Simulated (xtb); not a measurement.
# Si2NH6O− (SMILES O[SiH2][N-][SiH3]): GFN2-xTB

Aim: a geometry optimisation of Si2NH6O−. 

Program for the calculation: xtb 6.7.1.

7 further runs of the same task are left out: 7 set aside as unsound or not needed.

## (1) The system as given

Si2NH6O−: 10 atoms, total charge -1, spin state singlet. As SMILES, `O[SiH2][N-][SiH3]`. Geometry: relaxed at GFN2-xTB. This is one conformer, not always the lowest. The run starts from this shape.

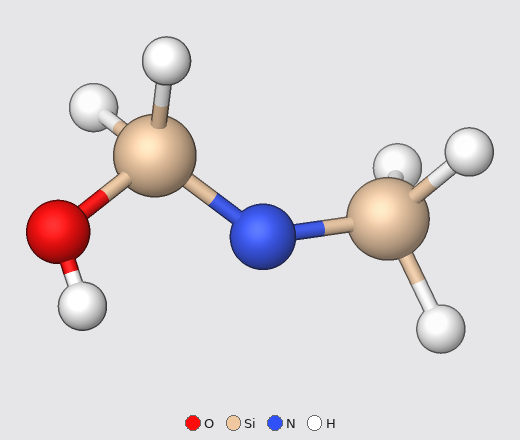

The structure, seen from a chosen angle (oxygen red, silicon light orange, nitrogen blue, hydrogen white).

## (2) A structure relaxation at GFN2-xTB

Contents of .CHRG:

```
-1
```

Contents of .UHF:

```
0
```

Contents of geom.xyz:

```xyz
10

O     -1.465360     1.380150    -1.689130
Si    -0.171070     1.135170    -0.655070
N     -0.285480    -0.418480    -0.050910
Si     0.579570    -1.329590     1.044280
H     -1.988890     0.587030    -1.753880
H     -0.287400     2.298780     0.272370
H      0.999620     1.486990    -1.513780
H      0.041840    -2.720360     1.019420
H      0.520180    -0.927910     2.489750
H      2.056990    -1.491790     0.836960
```

Run with:

```
$ xtb geom.xyz -o vtight --gfn 2 -P 1 | tee run.log
```

Standard output:

```text
* xtb version 6.7.1
   ID    Z sym.   atoms
    1    8 O      1
    2   14 Si     2, 4
    3    7 N      3
    4    1 H      5-10

           -------------------------------------------------
          |                Calculation Setup                |
           -------------------------------------------------

          program call               : xtb geom.xyz -o vtight --gfn 2 -P 1
          coordinate file            : geom.xyz
          omp threads                :                     1

           -------------------------------------------------
          |                 G F N 2 - x T B                 |
           -------------------------------------------------

      * Hamiltonian:
        H0-scaling (s, p, d)           1.850000    2.230000    2.230000
        zeta-weighting                 0.500000
      * Dispersion:
        s8                             2.700000
        a1                             0.520000
        a2                             5.000000
        s9                             5.000000
      * Repulsion:
        kExp                           1.500000    1.000000
        rExp                           1.000000
      * Coulomb:
        alpha                          2.000000
        third order                    shell-resolved
        anisotropic                    true
        a3                             3.000000
        a5                             4.000000
        cn-shift                       1.200000
        cn-exp                         4.000000
        max-rad                        5.000000

          ...................................................
          :                      SETUP                      :
          :.................................................:
          :  # basis functions                  34          :
          :  # atomic orbitals                  32          :
          :  # shells                           16          :
          :  # electrons                        26          :
          :  max. iterations                   250          :
          :  Hamiltonian                  GFN2-xTB          :
          :  restarted?                      false          :
          :  GBSA solvation                  false          :
          :  PC potential                    false          :
          :  electronic temp.          300.0000000     K    :
          :  accuracy                    1.0000000          :
          :  -> integral cutoff          0.2500000E+02      :
          :  -> integral neglect         0.1000000E-07      :
          :  -> SCF convergence          0.1000000E-05 Eh   :
          :  -> wf. convergence          0.1000000E-03 e    :
          :  Broyden damping             0.4000000          :
          :  net charge                         -1          :
          :  unpaired electrons                  0          :
          ...................................................

 iter      E             dE          RMSdq      gap      omega  full diag
   1    -13.8158806 -0.138159E+02  0.755E+00    5.39       0.0  T
   2    -13.8932432 -0.773626E-01  0.486E+00    4.48       1.0  T
   3    -13.8934208 -0.177618E-03  0.261E+00    5.53       1.0  T
[... 9 lines of this table left out ...]
  13    -13.9036865 -0.196595E-08  0.305E-04    5.07     103.7  T

   *** convergence criteria satisfied after 13 iterations ***

         #    Occupation            Energy/Eh            Energy/eV
      -------------------------------------------------------------
         1        2.0000           -0.5423066             -14.7569
       ...           ...                  ...                  ...
         7        2.0000           -0.2767412              -7.5305
         8        2.0000           -0.2383927              -6.4870
         9        2.0000           -0.2357237              -6.4144
[... 8 lines of this table left out ...]
        18                          0.0831539               2.2627
       ...                                ...                  ...
        32                          1.0088333              27.4518
      -------------------------------------------------------------
                  HL-Gap            0.1863251 Eh            5.0702 eV
             Fermi-level           -0.0576778 Eh           -1.5695 eV

 SCC (total)                   0 d,  0 h,  0 min,  0.017 sec
 SCC setup                      ...        0 min,  0.000 sec (  1.014%)
 Dispersion                     ...        0 min,  0.000 sec (  0.452%)
 classical contributions        ...        0 min,  0.000 sec (  0.176%)
 integral evaluation            ...        0 min,  0.003 sec ( 15.046%)
 iterations                     ...        0 min,  0.009 sec ( 51.333%)
 molecular gradient             ...        0 min,  0.005 sec ( 30.591%)
 printout                       ...        0 min,  0.000 sec (  1.236%)

[... 3 lines left out ...]
         :: total energy             -13.793099865241 Eh    ::
[... 39 lines left out ...]
          :   energy convergence         0.1000000E-06 Eh   :
          :   grad. convergence          0.2000000E-03 Eh/α :
[... 26 lines left out ...]
 * total energy  :   -13.7930999 Eh     change       -0.6666667E-10 Eh
[... 17 lines left out ...]
 * total energy  :   -13.7931012 Eh     change       -0.1327587E-05 Eh
[... 16 lines left out ...]
 * total energy  :   -13.7931030 Eh     change       -0.1807745E-05 Eh
[... 17 lines left out ...]
 * total energy  :   -13.7931057 Eh     change       -0.2691039E-05 Eh
[... 17 lines left out ...]
 * total energy  :   -13.7931081 Eh     change       -0.2442738E-05 Eh
[... 16 lines left out ...]
 * total energy  :   -13.7931098 Eh     change       -0.1631176E-05 Eh
[... 16 lines left out ...]
 * total energy  :   -13.7931110 Eh     change       -0.1189388E-05 Eh
[... 16 lines left out ...]
 * total energy  :   -13.7931120 Eh     change       -0.1057082E-05 Eh
[... 16 lines left out ...]
 * total energy  :   -13.7931128 Eh     change       -0.8105440E-06 Eh
[... 16 lines left out ...]
 * total energy  :   -13.7931135 Eh     change       -0.6571125E-06 Eh
[... 15 lines left out ...]
 * total energy  :   -13.7931141 Eh     change       -0.5908560E-06 Eh
[... 15 lines left out ...]
 * total energy  :   -13.7931147 Eh     change       -0.5890611E-06 Eh
[... 16 lines left out ...]
 * total energy  :   -13.7931152 Eh     change       -0.5658318E-06 Eh
[... 15 lines left out ...]
 * total energy  :   -13.7931157 Eh     change       -0.4759662E-06 Eh
[... 16 lines left out ...]
 * total energy  :   -13.7931161 Eh     change       -0.4013181E-06 Eh
[... 15 lines left out ...]
 * total energy  :   -13.7931165 Eh     change       -0.3754655E-06 Eh
[... 15 lines left out ...]
 * total energy  :   -13.7931169 Eh     change       -0.4215759E-06 Eh
[... 15 lines left out ...]
 * total energy  :   -13.7931174 Eh     change       -0.4715781E-06 Eh
[... 15 lines left out ...]
 * total energy  :   -13.7931178 Eh     change       -0.4360200E-06 Eh
[... 15 lines left out ...]
 * total energy  :   -13.7931181 Eh     change       -0.3229312E-06 Eh
[... 26 lines left out ...]
 * total energy  :   -13.7931184 Eh     change       -0.2258279E-06 Eh
[... 15 lines left out ...]
 * total energy  :   -13.7931185 Eh     change       -0.1699484E-06 Eh
[... 15 lines left out ...]
 * total energy  :   -13.7931187 Eh     change       -0.2030398E-06 Eh
[... 15 lines left out ...]
 * total energy  :   -13.7931190 Eh     change       -0.2403518E-06 Eh
[... 15 lines left out ...]
 * total energy  :   -13.7931192 Eh     change       -0.2578578E-06 Eh
[... 15 lines left out ...]
 * total energy  :   -13.7931195 Eh     change       -0.2404446E-06 Eh
[... 15 lines left out ...]
 * total energy  :   -13.7931197 Eh     change       -0.1919076E-06 Eh
[... 15 lines left out ...]
 * total energy  :   -13.7931198 Eh     change       -0.1543241E-06 Eh
[... 15 lines left out ...]
 * total energy  :   -13.7931199 Eh     change       -0.1294429E-06 Eh
[... 15 lines left out ...]
 * total energy  :   -13.7931201 Eh     change       -0.1175846E-06 Eh
[... 15 lines left out ...]
 * total energy  :   -13.7931202 Eh     change       -0.1165835E-06 Eh
[... 15 lines left out ...]
 * total energy  :   -13.7931203 Eh     change       -0.1190524E-06 Eh
[... 15 lines left out ...]
 * total energy  :   -13.7931204 Eh     change       -0.1178740E-06 Eh
[... 15 lines left out ...]
 * total energy  :   -13.7931205 Eh     change       -0.1124678E-06 Eh
[... 15 lines left out ...]
 * total energy  :   -13.7931206 Eh     change       -0.1044641E-06 Eh
[... 15 lines left out ...]
 * total energy  :   -13.7931207 Eh     change       -0.9701042E-07 Eh
[... 4 lines left out ...]
   *** GEOMETRY OPTIMIZATION CONVERGED AFTER 36 ITERATIONS ***
[... 2 lines left out ...]
 total energy gain   :        -0.0000209 Eh       -0.0131 kcal/mol
[... 15 lines left out ...]
 final structure:
[... 32 lines left out ...]
          |                Final Singlepoint                |
[... 18 lines left out ...]
          :  -> SCF convergence          0.1000000E-05 Eh   :
          :  -> wf. convergence          0.1000000E-03 e    :
[... 10 lines left out ...]
   *** convergence criteria satisfied after 3 iterations ***
[... 16 lines left out ...]
 SCC (total)                   0 d,  0 h,  0 min,  0.011 sec
 SCC setup                      ...        0 min,  0.000 sec (  1.283%)
 Dispersion                     ...        0 min,  0.000 sec (  0.576%)
 classical contributions        ...        0 min,  0.000 sec (  0.225%)
 integral evaluation            ...        0 min,  0.003 sec ( 23.579%)
 iterations                     ...        0 min,  0.003 sec ( 27.454%)
 molecular gradient             ...        0 min,  0.005 sec ( 44.182%)
 printout                       ...        0 min,  0.000 sec (  2.349%)

         :::::::::::::::::::::::::::::::::::::::::::::::::::::
         ::                     SUMMARY                     ::
         :::::::::::::::::::::::::::::::::::::::::::::::::::::
         :: total energy             -13.793120728534 Eh    ::
         :: gradient norm              0.000025626573 Eh/a0 ::
         :: HOMO-LUMO gap              5.071985809082 eV    ::
         ::.................................................::
         :: SCC energy               -13.903744464810 Eh    ::
         :: -> isotropic ES            0.174136124135 Eh    ::
         :: -> anisotropic ES          0.016183758032 Eh    ::
         :: -> anisotropic XC         -0.001368049731 Eh    ::
         :: -> dispersion             -0.008246702665 Eh    ::
         :: repulsion energy           0.110623736275 Eh    ::
         :: add. restraining           0.000000000000 Eh    ::
         :: total charge              -1.000000000000 e     ::
         :::::::::::::::::::::::::::::::::::::::::::::::::::::

           -------------------------------------------------
          |                Property Printout                |
           -------------------------------------------------

    * Orbital Energies and Occupations

         #    Occupation            Energy/Eh            Energy/eV
      -------------------------------------------------------------
         1        2.0000           -0.5423049             -14.7569
         2        2.0000           -0.4923647             -13.3979
         3        2.0000           -0.4549618             -12.3801
[... 20 lines of this table left out ...]
        24                          0.3188657               8.6768
       ...                                ...                  ...
        32                          1.0102797              27.4911
      -------------------------------------------------------------
                  HL-Gap            0.1863920 Eh            5.0720 eV
             Fermi-level           -0.0577141 Eh           -1.5705 eV

     #   Z          covCN         q      C6AA      α(0)
     1   8 O        1.574    -0.576    24.648     6.699
     2  14 Si       3.533     0.487    99.792    19.267
     3   7 N        1.643    -0.522    34.747     8.693
[... 6 lines of this table left out ...]
    10   1 H        0.906    -0.227    13.153     5.674

 Mol. C6AA /au·bohr⁶  :       2359.577458
 Mol. C8AA /au·bohr⁸  :      78125.158090
 Mol. α(0) /au        :         82.254201

Wiberg/Mayer (AO) data.
largest (>0.10) Wiberg bond orders for each atom

 ---------------------------------------------------------------------------
     #   Z sym  total        # sym  WBO       # sym  WBO       # sym  WBO
 ---------------------------------------------------------------------------
     1   8 O    2.002 --     2 Si   0.964     5 H    0.927
     2  14 Si   4.206 --     3 N    1.467     1 O    0.964     6 H    0.850
                             7 H    0.850
     3   7 N    3.161 --     4 Si   1.491     2 Si   1.467
     4  14 Si   4.123 --     3 N    1.491     8 H    0.858     9 H    0.850
                            10 H    0.850
     5   1 H    0.935 --     1 O    0.927
     6   1 H    0.960 --     2 Si   0.850
     7   1 H    0.960 --     2 Si   0.850
     8   1 H    0.955 --     4 Si   0.858
     9   1 H    0.949 --     4 Si   0.850
    10   1 H    0.948 --     4 Si   0.850
 ---------------------------------------------------------------------------

Topologies differ in total number of bonds
Writing topology from bond orders to xtbtopo.mol

molecular dipole:
                 x           y           z       tot (Debye)
 q only:       -0.175      -0.128      -0.078
   full:       -0.038      -0.020      -0.005       0.110
molecular quadrupole (traceless):
                xx          xy          yy          xz          yz          zz
 q only:        5.766       5.639      -5.704      -3.273       9.853      -0.062
  q+dip:        5.552       5.306      -5.590      -3.076       9.410       0.037
   full:        6.297       5.446      -6.471      -2.545       9.878       0.174

           -------------------------------------------------
          |                Geometry Summary                 |
           -------------------------------------------------

      molecular mass/u    :       92.2247501
   center of mass at/Å    :       -0.1554649       0.1066286      -0.1717909
  moments of inertia/u·Å² :        0.2877025E+02   0.2651448E+03   0.2829113E+03
rotational constants/cm⁻¹ :        0.5859397E+00   0.6357896E-01   0.5958628E-01

 * 9 selected distances

     #   Z          #   Z                                           value/Å
     1   8 O        2  14 Si                                      1.6748737 (max)
     2  14 Si       3   7 N                                       1.6708955
     3   7 N        4  14 Si                                      1.6666163
     1   8 O        5   1 H                                       0.9526923 (min)
     2  14 Si       6   1 H                                       1.4930598
     2  14 Si       7   1 H                                       1.4930287
     4  14 Si       8   1 H                                       1.4913439
     4  14 Si       9   1 H                                       1.5006839
     4  14 Si      10   1 H                                       1.5005250

 * 4 distinct bonds (by element types)

   Z      Z             #   av. dist./Å        max./Å        min./Å
   1 H    8 O           1     0.9526923     0.9526923     0.9526923
   1 H   14 Si          5     1.4957283     1.5006839     1.4913439
   7 N   14 Si          2     1.6687559     1.6708955     1.6666163
   8 O   14 Si          1     1.6748737     1.6748737     1.6748737

optimized geometry written to: xtbopt.xyz

           -------------------------------------------------
          | TOTAL ENERGY              -13.793120728534 Eh   |
          | GRADIENT NORM               0.000025626573 Eh/α |
          | HOMO-LUMO GAP               5.071985809082 eV   |
           -------------------------------------------------

------------------------------------------------------------------------
------------------------------------------------------------------------
 total:
 * wall-time:     0 d,  0 h,  0 min,  0.483 sec
 *  cpu-time:     0 d,  0 h,  0 min,  0.475 sec
 * ratio c/w:     0.984 speedup
 SCF:
 * wall-time:     0 d,  0 h,  0 min,  0.017 sec
 *  cpu-time:     0 d,  0 h,  0 min,  0.017 sec
 * ratio c/w:     1.000 speedup
 ANC optimizer:
 * wall-time:     0 d,  0 h,  0 min,  0.440 sec
 *  cpu-time:     0 d,  0 h,  0 min,  0.433 sec
 * ratio c/w:     0.983 speedup
```

Standard error:

```text
normal termination of xtb
```

It took 0.53 s on 1 thread of Intel Xeon at 2.50GHz (Skylake/Cascade Lake), shared host.

Step by step:

```csv
step,energy from the first frame kept (eV)
0,0.0000
2,-0.0001
4,-0.0002
6,-0.0003
8,-0.0004
10,-0.0004
12,-0.0004
14,-0.0004
16,-0.0005
18,-0.0005
20,-0.0005
22,-0.0005
24,-0.0005
26,-0.0005
28,-0.0005
30,-0.0006
32,-0.0006
34,-0.0006
35,-0.0006
```

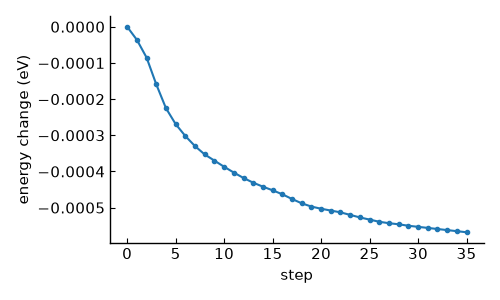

Energy along the run.

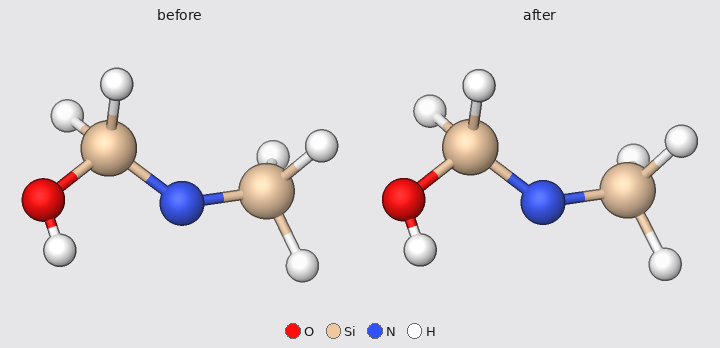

Before and after, at one scale.

After the run. Bond lengths: O1–Si2 1.675 Å, Si2–N3 1.671 Å, N3–Si4 1.667 Å, O1–H5 0.953 Å, Si2–H6 1.493 Å, Si2–H7 1.493 Å, Si4–H8 1.491 Å, Si4–H9 1.501 Å, Si4–H10 1.501 Å. Some angles: O1–Si2–N3 107.8°, Si2–N3–Si4 135.2°, O1–Si2–H6 102.3°, O1–Si2–H7 102.3°, N3–Si2–H6 119.3°, N3–Si2–H7 119.1°, Si2–O1–H5 110.0°, N3–Si4–H8 108.1°, N3–Si4–H9 118.1°, N3–Si4–H10 118.3°.

## (3) Results

Level: GFN2-xTB.

| quantity | value |
| --- | --- |
| total energy at the end | -13.79312 Eh |
| HOMO energy | -4.11 eV |
| LUMO energy | 0.97 eV |
| HOMO–LUMO gap | 5.07 eV |
| dispersion energy | -21.65 kJ/mol |
| mean polarisability (D4 model) | 82.3 bohr³ |

What this shows: At the final geometry: Bond lengths: O1–Si2 1.675 Å, Si2–N3 1.671 Å, N3–Si4 1.667 Å, O1–H5 0.953 Å, Si2–H6 1.493 Å, Si2–H7 1.493 Å, Si4–H8 1.491 Å, Si4–H9 1.501 Å, Si4–H10 1.501 Å. Some angles: O1–Si2–N3 107.8°, Si2–N3–Si4 135.2°, O1–Si2–H6 102.3°, O1–Si2–H7 102.3°, N3–Si2–H6 119.3°, N3–Si2–H7 119.1°, Si2–O1–H5 110.0°, N3–Si4–H8 108.1°, N3–Si4–H9 118.1°, N3–Si4–H10 118.3°. The optimisation took 36 steps and changed the energy by -0.001 eV.
